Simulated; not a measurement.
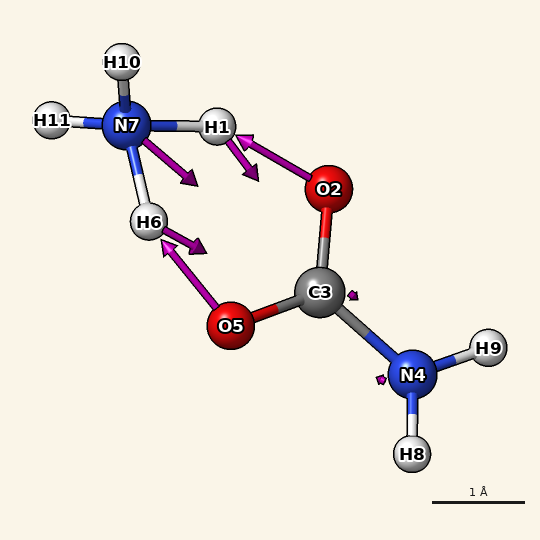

Arrows show the forces on the atoms, 8 Å of arrow for 1 eV/Å; forces under a tenth of the largest aren't drawn. Level of theory: PBE0-D4/def2-SVP.

List the force components in the frame of the picture (x right, y up, z towards the viewer), in eV/Å.

| atom | Fx | Fy | Fz |
| --- | --- | --- | --- |
| H1 | 0.04 | −0.06 | 0.00 |
| O2 | −0.10 | 0.06 | 0.03 |
| C3 | 0.01 | −0.01 | 0.00 |
| N4 | −0.01 | 0.01 | 0.00 |
| O5 | −0.08 | 0.10 | 0.00 |
| H6 | 0.06 | −0.03 | −0.02 |
| N7 | 0.08 | −0.06 | −0.01 |
| H8 | 0.00 | 0.00 | 0.00 |
| H9 | 0.00 | 0.00 | 0.00 |
| H10 | 0.00 | 0.00 | 0.00 |
| H11 | 0.00 | 0.00 | 0.00 |

Timing: a run of the PBE0-D4/def2-SVP calculation behind this (11 atoms in its input) took 68 s (wall time) on 4 threads of Arm Neoverse V1. The host was shared, and the program was a development build.
